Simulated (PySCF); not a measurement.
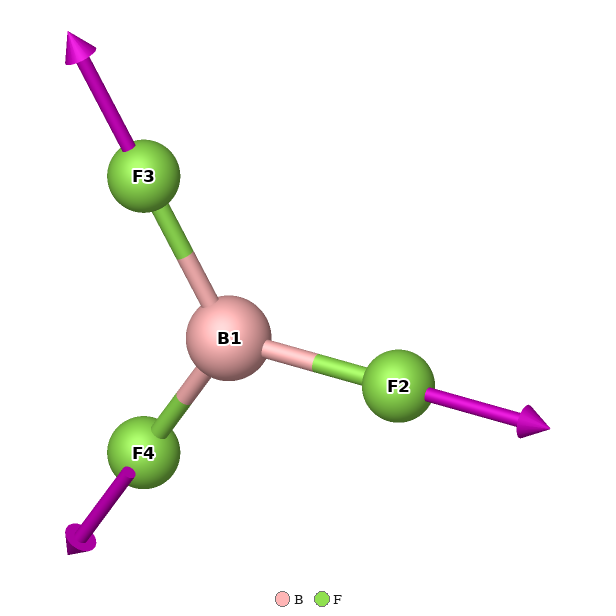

The arrows show one normal mode. Harmonic vibrations computed with RKS-based PBE0, B def2-TZVP, F def2-TZVP; non-relativistic; density fitting (PySCF 2.14.0) at a stationary point of the same level.

Q: Describe the motion.

A: Mostly in-phase stretching of 3 B–F bonds.

Q: At what wavenumber does it lie?

A: 897 cm⁻¹, symmetry a1' in D3h, infrared intensity 0.0 km/mol; it is mode 4 of 6 counted from the lowest.

The PySCF run behind this (4 atoms in its input) took 13 s of wall time on 4 threads of Intel Xeon 6975P-C (Granite Rapids). The host was shared, so the time is rough.
